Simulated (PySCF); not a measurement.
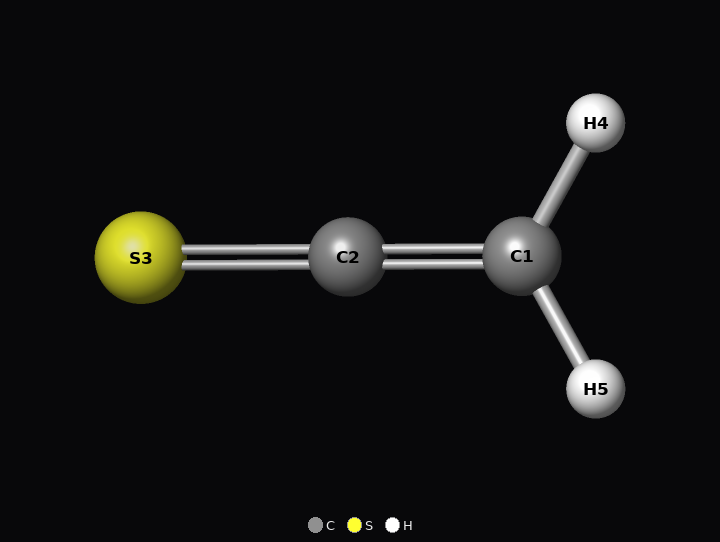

Numbered structure. The geometry was computed by an optimisation with PBE0-D3(BJ)/def2-SVP. No frequency run is at hand to confirm it as a minimum.

List the bonds and their lengths.

| bond | length (Å) | order |
| --- | --- | --- |
| C1–C2 | 1.311 | double |
| C1–H4 | 1.094 | single |
| C1–H5 | 1.094 | single |
| C2–S3 | 1.559 | double |

Cost: the PBE0-D3(BJ)/def2-SVP geometry optimisation behind this (5 atoms in its input) took 8 s of wall time on one thread of Arm Neoverse N1, with a peak memory of 0.27 GiB. The host was shared with other jobs.
